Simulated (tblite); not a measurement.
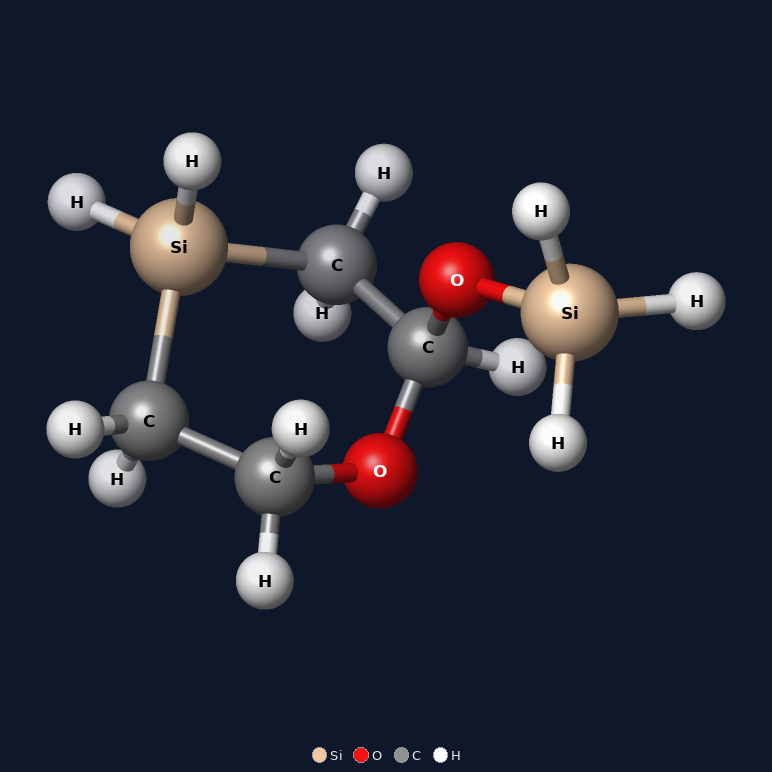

A ball-and-stick model of a molecule. Every bond is drawn as one stick, whatever its order.

The computed structure is the end point of a GFN2-xTB optimisation. A GFN2-xTB frequency run at this geometry shows a minimum.

Description:

The molecule is C₄H₁₂O₂Si₂. Its SMILES string is `[SiH3]O[C@@H]1C[SiH2]CCO1`. Independent rings (smallest set): 1 of 6 members. Among its groups: ether, Si–H bond, Si–O bond. The point group is C1. Coordination: 2 Si tetrahedral; 2 O bent; 4 C tetrahedral.

The GFN2-xTB harmonic vibrations run behind this (20 atoms in its input) needed 1.6 s (wall time) on one thread of Arm Neoverse N1, with a peak memory of 0.18 GiB. The host was shared, so the time is rough.
